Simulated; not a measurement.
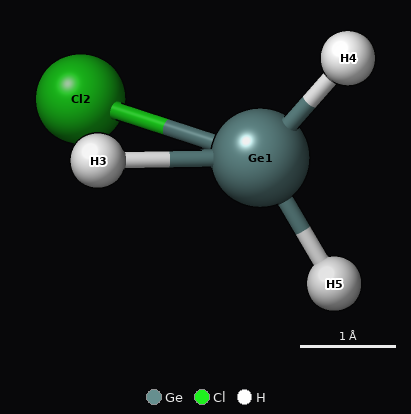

**Figure 1.** The starting structure (ball-and-stick view, seen at a tilt; atoms are numbered from 1 in the order of the input). Sticks mark near contacts. Bond lengths as drawn: Cl–Ge 2.42 Å and Ge–H 1.55 to 1.75 Å.

## GeH₃Cl: geometry relaxation

- system: GeH₃Cl
- method: RKS LDA/def2-SVP

The input holds or restrains some coordinates. It belongs to a series of runs on one base structure; here: pulled along the bonds that form and break, towards end B. Figures and captions count atoms from 1; the log counts them from 0 in places.

### The program's output
```
The last accepted step is kept in [file] (removed where the run ends without a failure and the disk answers)
Engine: dft, x86_64-unknown-linux-gnu
Functional definition: SPW92
  exchange = slater_x
  correlation = pw_c
720 factors; their error is unknown
mean field evaluation 1: about -68948.5424 eV, gradient 2.5e1 eV
mean field evaluation 2: about -68945.3875 eV, gradient 4.2e1 eV
mean field evaluation 4: about -68949.5196 eV, gradient 2.1e0 eV
mean field evaluation 8: about -68949.5305 eV, gradient 2.3e-2 eV
mean field evaluation 16: about -68949.4835 eV, gradient 2.3e-5 eV
mean field -68949.48345861 eV, -2533.8467814655 hartree, gradient 2.3e-5 eV, S^2 0.000000; 0 other end points of the search recorded, 0 dependent functions left out
the calculation of the forces begins
reference -68949.48348453 eV, -2533.8467824182 hartree; 26, 26 occupied and 39, 39 virtual orbitals, 720 factors
relax step   1: F+E_penalty+E_count = -68949.48345861 eV  Δ(F+E_penalty+E_count) = +0.000e0 eV  max|allowed force component| = 3.587e0 eV/Å  E_restraint = 33.77366109 eV  max|allowed force component, restraints' pulls added| = 4.299e1 eV/Å  Δτ_max = 0.0000 Å  (26 SCF iters, accepted)
  distance Cl 1 - H 2 = 1.8716 Å
  distance Ge 0 - Cl 1 = 2.4199 Å
  distance Ge 0 - H 2 = 1.7501 Å
these checks for a lower state are left out or cut short: starts, cluster_reference, orbital_swaps, neighbouring_geometries, increment
720 factors; their error is unknown
mean field -68948.29511126 eV, -2533.8031105057 hartree, gradient 1.2e-5 eV, S^2 0.000000; 0 other end points of the search recorded, 0 dependent functions left out
the calculation of the forces begins
reference -68948.29513783 eV, -2533.8031114823 hartree; 26, 26 occupied and 39, 39 virtual orbitals, 720 factors
relax step   2: F+E_penalty+E_count = -68948.29511126 eV  Δ(F+E_penalty+E_count) = +1.188e0 eV  max|allowed force component| = 5.753e0 eV/Å  E_restraint = 19.21428667 eV  max|allowed force component, restraints' pulls added| = 2.878e1 eV/Å  Δτ_max = 0.1950 Å  (33 SCF iters, accepted)
  distance Cl 1 - H 2 = 1.8241 Å
  distance Ge 0 - Cl 1 = 2.6744 Å
  distance Ge 0 - H 2 = 2.0297 Å
these checks for a lower state are left out or cut short: starts, cluster_reference, orbital_swaps, neighbouring_geometries, increment
720 factors; their error is unknown
mean field evaluation 32: about -68947.2211 eV, gradient 1.6e-4 eV
mean field -68947.22114587 eV, -2533.7636430057 hartree, gradient 1.5e-5 eV, S^2 0.000000; 0 other end points of the search recorded, 0 dependent functions left out
the calculation of the forces begins
reference -68947.22117196 eV, -2533.7636439646 hartree; 26, 26 occupied and 39, 39 virtual orbitals, 720 factors
relax step   3: F+E_penalty+E_count = -68947.22114587 eV  Δ(F+E_penalty+E_count) = +1.074e0 eV  max|allowed force component| = 6.187e0 eV/Å  E_restraint = 8.19656655 eV  max|allowed force component, restraints' pulls added| = 1.581e1 eV/Å  Δτ_max = 0.1948 Å  (37 SCF iters, accepted)
  distance Cl 1 - H 2 = 1.7031 Å
  distance Ge 0 - Cl 1 = 2.9339 Å
  distance Ge 0 - H 2 = 2.3037 Å
these checks for a lower state are left out or cut short: starts, cluster_reference, orbital_swaps, neighbouring_geometries, increment
720 factors; their error is unknown
mean field -68947.15565570 eV, -2533.7612362864 hartree, gradient 1.4e-5 eV, S^2 0.000000; 0 other end points of the search recorded, 0 dependent functions left out
the calculation of the forces begins
reference -68947.15568217 eV, -2533.7612372592 hartree; 26, 26 occupied and 39, 39 virtual orbitals, 720 factors
relax step   4: F+E_penalty+E_count = -68947.15565570 eV  Δ(F+E_penalty+E_count) = +6.549e-2 eV  max|allowed force component| = 5.534e0 eV/Å  E_restraint = 1.55307219 eV  max|allowed force component, restraints' pulls added| = 7.878e0 eV/Å  Δτ_max = 0.1946 Å  (35 SCF iters, accepted)
  distance Cl 1 - H 2 = 1.5145 Å
  distance Ge 0 - Cl 1 = 3.1947 Å
  distance Ge 0 - H 2 = 2.5714 Å
these checks for a lower state are left out or cut short: starts, cluster_reference, orbital_swaps, neighbouring_geometries, increment
720 factors; their error is unknown
mean field -68948.20289113 eV, -2533.7997214787 hartree, gradient 5.8e-5 eV, S^2 0.000000; 0 other end points of the search recorded, 0 dependent functions left out
the calculation of the forces begins
reference -68948.20291857 eV, -2533.7997224869 hartree; 26, 26 occupied and 39, 39 virtual orbitals, 720 factors
relax step   5: F+E_penalty+E_count = -68948.20289113 eV  Δ(F+E_penalty+E_count) = -1.047e0 eV  max|allowed force component| = 4.205e0 eV/Å  E_restraint = 0.03778791 eV  max|allowed force component, restraints' pulls added| = 2.843e0 eV/Å  Δτ_max = 0.1944 Å  (30 SCF iters, accepted)
  distance Cl 1 - H 2 = 1.3629 Å
  distance Ge 0 - Cl 1 = 3.3740 Å
  distance Ge 0 - H 2 = 2.7312 Å
these checks for a lower state are left out or cut short: starts, cluster_reference, orbital_swaps, neighbouring_geometries, increment
720 factors; their error is unknown
mean field -68949.02533598 eV, -2533.8299457694 hartree, gradient 5.4e-5 eV, S^2 0.000000; 0 other end points of the search recorded, 0 dependent functions left out
the calculation of the forces begins
reference -68949.02536392 eV, -2533.8299467960 hartree; 26, 26 occupied and 39, 39 virtual orbitals, 720 factors
relax step   6: F+E_penalty+E_count = -68949.02533598 eV  Δ(F+E_penalty+E_count) = -8.224e-1 eV  max|allowed force component| = 1.776e0 eV/Å  E_restraint = 0.00527188 eV  max|allowed force component, restraints' pulls added| = 1.913e0 eV/Å  Δτ_max = 0.1948 Å  (29 SCF iters, accepted)
  distance Cl 1 - H 2 = 1.3526 Å
  distance Ge 0 - Cl 1 = 3.4270 Å
  distance Ge 0 - H 2 = 2.7506 Å
these checks for a lower state are left out or cut short: starts, cluster_reference, orbital_swaps, neighbouring_geometries, increment
720 factors; their error is unknown
mean field evaluation 64: about -68949.3972 eV, gradient 8.7e-6 eV
mean field -68949.39715242 eV, -2533.8436097713 hartree, gradient 8.7e-6 eV, S^2 0.000000; 0 other end points of the search recorded, 0 dependent functions left out
the calculation of the forces begins
reference -68949.39718092 eV, -2533.8436108189 hartree; 26, 26 occupied and 39, 39 virtual orbitals, 720 factors
relax step   7: F+E_penalty+E_count = -68949.39715242 eV  Δ(F+E_penalty+E_count) = -3.718e-1 eV  max|allowed force component| = 1.058e0 eV/Å  E_restraint = 0.01977286 eV  max|allowed force component, restraints' pulls added| = 1.217e0 eV/Å  Δτ_max = 0.1949 Å  (28 SCF iters, accepted)
  distance Cl 1 - H 2 = 1.3423 Å
  distance Ge 0 - Cl 1 = 3.4330 Å
  distance Ge 0 - H 2 = 2.7696 Å
these checks for a lower state are left out or cut short: starts, cluster_reference, orbital_swaps, neighbouring_geometries, increment
720 factors; their error is unknown
mean field -68949.45481739 eV, -2533.8457289200 hartree, gradient 2.0e-5 eV, S^2 0.000000; 0 other end points of the search recorded, 0 dependent functions left out
the calculation of the forces begins
reference -68949.45484589 eV, -2533.8457299672 hartree; 26, 26 occupied and 39, 39 virtual orbitals, 720 factors
relax step   8: F+E_penalty+E_count = -68949.45481739 eV  Δ(F+E_penalty+E_count) = -5.766e-2 eV  max|allowed force component| = 1.040e0 eV/Å  E_restraint = 0.01385380 eV  max|allowed force component, restraints' pulls added| = 2.016e-1 eV/Å  Δτ_max = 0.1089 Å  (25 SCF iters, accepted)
  distance Cl 1 - H 2 = 1.3429 Å
  distance Ge 0 - Cl 1 = 3.4071 Å
  distance Ge 0 - H 2 = 2.7449 Å
these checks for a lower state are left out or cut short: starts, cluster_reference, orbital_swaps, neighbouring_geometries, increment
720 factors; their error is unknown
mean field -68949.45485899 eV, -2533.8457304488 hartree, gradient 3.7e-5 eV, S^2 0.000000; 0 other end points of the search recorded, 0 dependent functions left out
the calculation of the forces begins
reference -68949.45488747 eV, -2533.8457314955 hartree; 26, 26 occupied and 39, 39 virtual orbitals, 720 factors
relax step   9: F+E_penalty+E_count = -68949.45485899 eV  Δ(F+E_penalty+E_count) = -4.160e-5 eV  max|allowed force component| = 1.059e0 eV/Å  E_restraint = 0.01262415 eV  max|allowed force component, restraints' pulls added| = 2.547e-2 eV/Å  Δτ_max = 0.0116 Å  (25 SCF iters, accepted)
  distance Cl 1 - H 2 = 1.3437 Å
  distance Ge 0 - Cl 1 = 3.4078 Å
  distance Ge 0 - H 2 = 2.7481 Å
720 factors; their error is unknown
mean field evaluation 96: about -68949.4549 eV, gradient 5.3e-5 eV
```

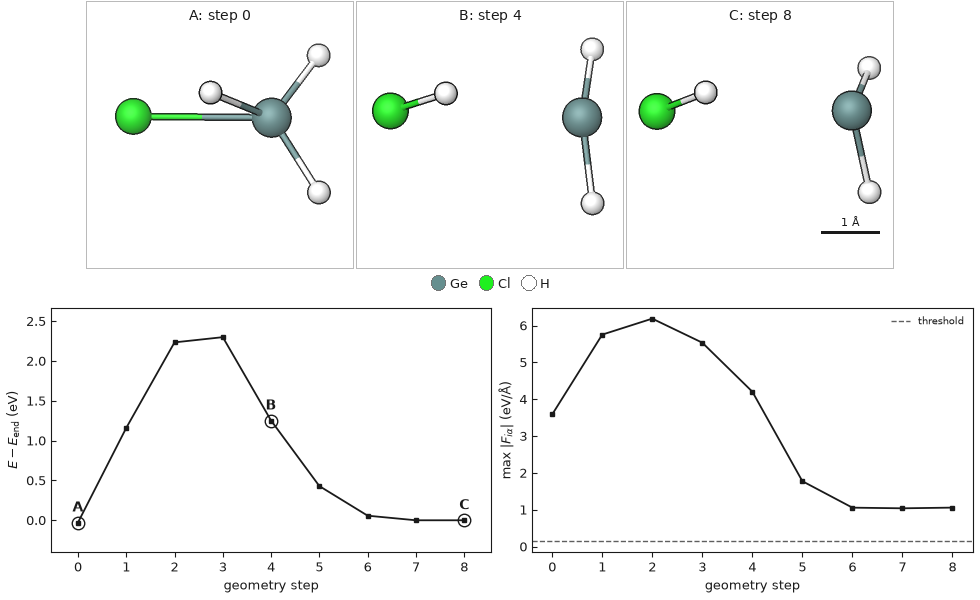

**Figure 2.** Frames of the restrained relaxation (ball-and-stick view, seen at a tilt) above the curves, on which the letters mark them (the first geometry is step 0 here and step 1 in the log).

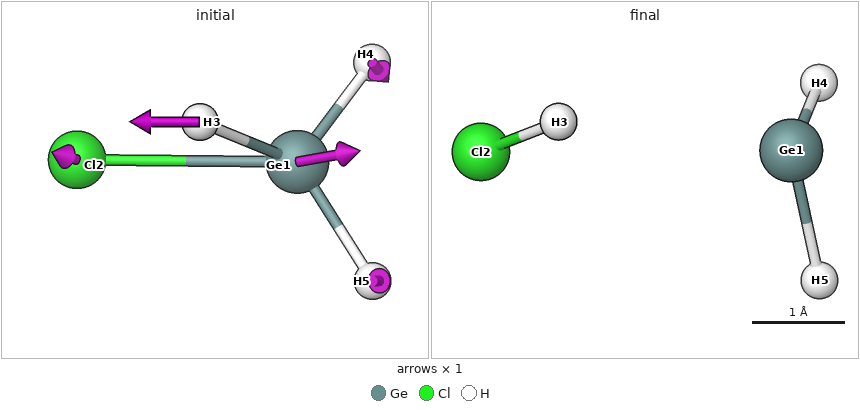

**Figure 3.** Before (left) and after (right) the restrained relaxation, at one scale (ball-and-stick view, seen at a tilt). The pink arrows give the displacements, at true length. Over 8 geometry steps the energy rises by 0.029 eV. The largest force component goes from 3.6 to 1.1 eV/Å. The largest move after the best rigid fit is that of Ge1, 0.80 Å. Largest moves by element: Ge 0.80 Å, H 0.78 Å, Cl 0.40 Å. Distances before and after: Ge1–H3 1.750 → 2.748 Å, Ge1–Cl2 2.420 → 3.408 Å, Cl2–H3 1.872 → 1.344 Å, Ge1–H4 1.549 → 1.601 Å. New bonds form: Cl2–H3 (1.87 → 1.34 Å). Bonds break: Ge1–Cl2 (2.42 → 3.41 Å), Ge1–H3 (1.75 → 2.75 Å). Among the angles that change: H4–Ge1–H5 109.5° → 91.2°. (Atoms are counted from 1 in the order of the input.)

```
mean field -68949.45485899 eV, -2533.8457304488 hartree, gradient 3.7e-5 eV, S^2 0.000000; 1 other end points of the search recorded, 0 dependent functions left out
the calculation of the forces begins
reference -68949.45488747 eV, -2533.8457314955 hartree; 26, 26 occupied and 39, 39 virtual orbitals, 720 factors
Total energy: -68949.45488747 eV, -2533.8457314955 hartree
Atom 0 at    -0.073027     0.000000    -0.788869 Å, force     0.240589    -0.000000     0.355593 eV/Å
Atom 1 at     1.796167     0.000000     2.060579 Å, force     0.009331    -0.000000    -1.058688 eV/Å
Atom 2 at     2.186791    -0.000000     0.774870 Å, force    -0.290585    -0.000000     0.695923 eV/Å
Atom 3 at    -1.139415     1.144179    -0.446340 Å, force     0.020332    -0.010919     0.003586 eV/Å
Atom 4 at    -1.139415    -1.144179    -0.446340 Å, force     0.020332     0.010919     0.003586 eV/Å
Dipole moment:     0.119935    -0.000000    -0.151700 e Å
```

### Trajectory as extended XYZ (Å, eV, eV/Å), 9 frames, from step=1 to step=9
```
5
Properties=species:S:1:pos:R:3:forces:R:3 step=1 energy=-68949.48346
Ge    0.0000    0.0000    0.0000    3.5867   0.0000  -0.4510
Cl    1.3501    0.0000    2.0083   -1.4388   0.0000   1.0272
H     1.7410    0.0000    0.1780   -1.9201   0.0000  -1.9916
H    -0.7300    1.2648   -0.5162   -0.1139   0.1382   0.7077
H    -0.7300   -1.2648   -0.5162   -0.1139  -0.1382   0.7077
5
Properties=species:S:1:pos:R:3:forces:R:3 step=2 energy=-68948.29511
Ge   -0.1595    0.0000   -0.1122    5.7528   0.0000   0.5431
Cl    1.4299    0.0000    2.0387   -1.0956   0.0000  -0.1866
H     1.8357    0.0000    0.2604   -2.4393   0.0000  -0.8852
H    -0.7375    1.2743   -0.5165   -1.1089   1.4604   0.2644
H    -0.7375   -1.2743   -0.5165   -1.1089  -1.4604   0.2644
5
Properties=species:S:1:pos:R:3:forces:R:3 step=3 energy=-68947.22115
Ge   -0.3037    0.0000   -0.2431    6.1870   0.0000   0.4768
Cl    1.5314    0.0000    2.0459   -0.3320   0.0000  -1.1939
H     1.9124    0.0000    0.3860   -2.0785   0.0000   0.5558
H    -0.7545    1.2965   -0.5174   -1.8882   2.6812   0.0806
H    -0.7545   -1.2965   -0.5174   -1.8882  -2.6812   0.0806
5
Properties=species:S:1:pos:R:3:forces:R:3 step=4 energy=-68947.15566
Ge   -0.4077    0.0000   -0.4076    5.5342   0.0000  -0.2180
Cl    1.6524    0.0000    2.0341    0.2510   0.0000  -1.9200
H     1.9769    0.0000    0.5547   -1.3744   0.0000   1.6384
H    -0.7953    1.3478   -0.5136   -2.2054   2.4697   0.2498
H    -0.7953   -1.3478   -0.5136   -2.2054  -2.4697   0.2498
5
Properties=species:S:1:pos:R:3:forces:R:3 step=5 energy=-68948.20289
Ge   -0.3731    0.0000   -0.5989    4.2046   0.0000  -0.7598
Cl    1.7439    0.0000    2.0283   -0.0233   0.0000  -0.9890
H     2.0316    0.0000    0.6960   -0.5135   0.0000   0.6338
H    -0.8857    1.4199   -0.4857   -1.8339   0.4353   0.5575
H    -0.8857   -1.4199   -0.4857   -1.8339  -0.4353   0.5575
5
Properties=species:S:1:pos:R:3:forces:R:3 step=6 energy=-68949.02534
Ge   -0.2320    0.0000   -0.7332    1.7756   0.0000  -0.1115
Cl    1.7675    0.0000    2.0500   -0.0250   0.0000  -1.1127
H     2.0927    0.0000    0.7371   -0.3455   0.0000   0.7077
H    -0.9985    1.3949   -0.4500   -0.7026  -0.7097   0.2582
H    -0.9985   -1.3949   -0.4500   -0.7026   0.7097   0.2582
5
Properties=species:S:1:pos:R:3:forces:R:3 step=7 energy=-68949.39715
Ge   -0.0971    0.0000   -0.8226   -0.0515   0.0000   0.5514
Cl    1.7749    0.0000    2.0552   -0.0062   0.0000  -1.0576
H     2.1676    0.0000    0.7716   -0.2654   0.0000   0.6652
H    -1.1072    1.2351   -0.4251    0.1616  -0.5712  -0.0795
H    -1.1072   -1.2351   -0.4251    0.1616   0.5712  -0.0795
5
Properties=species:S:1:pos:R:3:forces:R:3 step=8 energy=-68949.45482
Ge   -0.0667    0.0000   -0.7853    0.1355   0.0000   0.3761
Cl    1.8032    0.0000    2.0629    0.0039   0.0000  -1.0398
H     2.1903    0.0000    0.7770   -0.2830   0.0000   0.6827
H    -1.1478    1.1372   -0.4503    0.0718  -0.0110  -0.0095
H    -1.1478   -1.1372   -0.4503    0.0718   0.0110  -0.0095
5
Properties=species:S:1:pos:R:3:forces:R:3 step=9 energy=-68949.45486
Ge   -0.0730    0.0000   -0.7889    0.2406   0.0000   0.3556
Cl    1.7962    0.0000    2.0606    0.0093   0.0000  -1.0587
H     2.1868    0.0000    0.7749   -0.2906   0.0000   0.6959
H    -1.1394    1.1442   -0.4463    0.0203  -0.0109   0.0036
H    -1.1394   -1.1442   -0.4463    0.0203   0.0109   0.0036
```

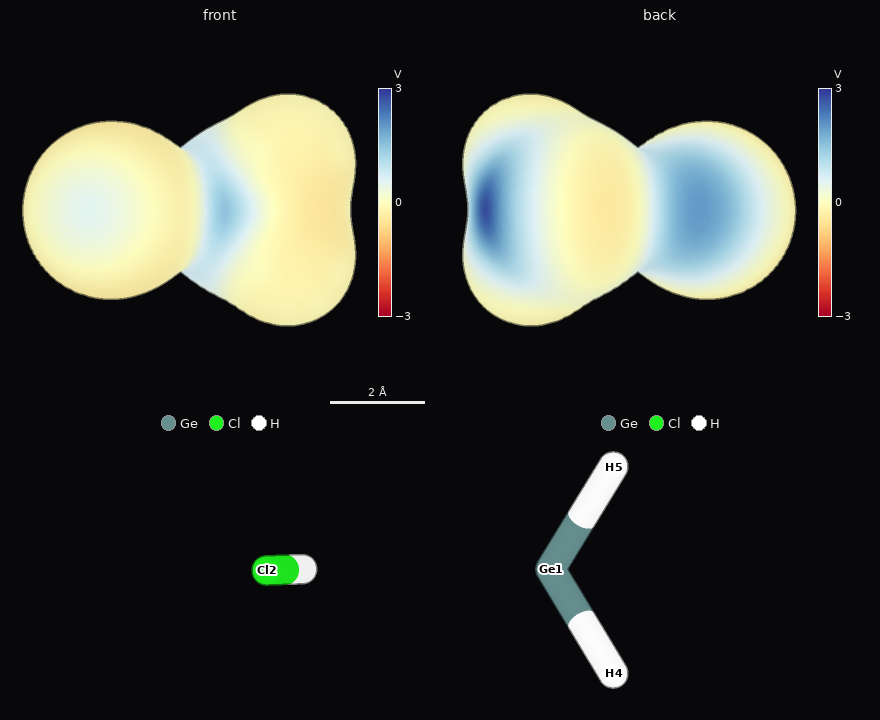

**Figure 4.** The electrostatic potential painted on the density surface at 0.002 e/bohr³, seen face on and from behind; the colour scale runs from red (negative) to blue (positive). The bare structure is drawn below in the same view. A positive charge is drawn to the negative regions and a negative charge to the positive ones.

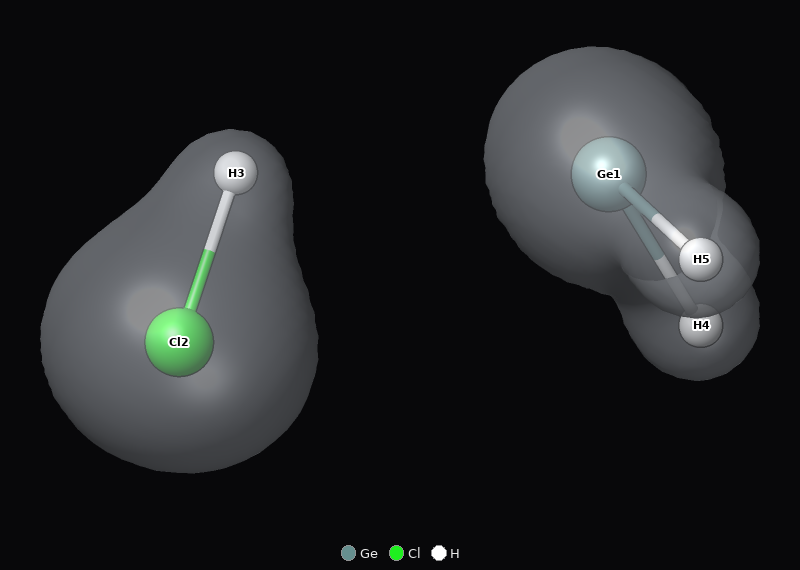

**Figure 5.** Isosurface of the total electron density at 0.5 e/Å³ (grey), seen from the side. At this value the surface falls into two separate pieces. It is pinched off along the Ge···H (2.75 Å) contacts. On the grid the lowest density along these lines, outside the cores, is 0.09 e/Å³ (Ge···H, 2.75 Å), 1.4 e/Å³ (Cl–H, 1.34 Å) and 0.8 e/Å³ (Ge–H, 1.60 Å).

This output came from the following input.

### Input
```yaml
crystal:
  periodic: [false, false, false]
  atoms:
    - { symbol: Ge, position_ang: [0.0, 0.0, 0.0] }
    - { symbol: Cl, position_ang: [1.3501, 0.0, 2.0083] }
    - { symbol: H, position_ang: [1.741, 0.0, 0.178] }
    - { symbol: H, position_ang: [-0.73, 1.2648, -0.5162] }
    - { symbol: H, position_ang: [-0.73, -1.2648, -0.5162] }
basis:
  gaussian: { orbitals: def2-SVP }
hamiltonian:
  xc: lda
relax:
  f_tol: 0.15
  max_steps: 25
  restrain:
    - { distance: [1, 2], at: 1.37, k: 30.0 }
    - { distance: [0, 1], at: 3.42, k: 30.0 }
    - { distance: [0, 2], at: 2.75, k: 30.0 }
output:
  orbitals: {}
```

Run as:
```bash
dft run input.yaml --threads 1 --pin off --max-ram 2048MiB --backend cpu --events-out ev --progress --plain --runs-dir out
```

### Summary

```csv
quantity,value
outcome,converged under the restraints of the input
total energy,−68949.4549 eV
mean-field energy,−68949.4549 eV
"largest force (length of the vector) at the end, held atoms and coordinates included",1.059 eV/Å
hardware,"1 thread of Intel Xeon (Emerald Rapids), 32 GiB of memory available, shared host"
wall time,4.4 s
peak memory,0.13 GiB
```
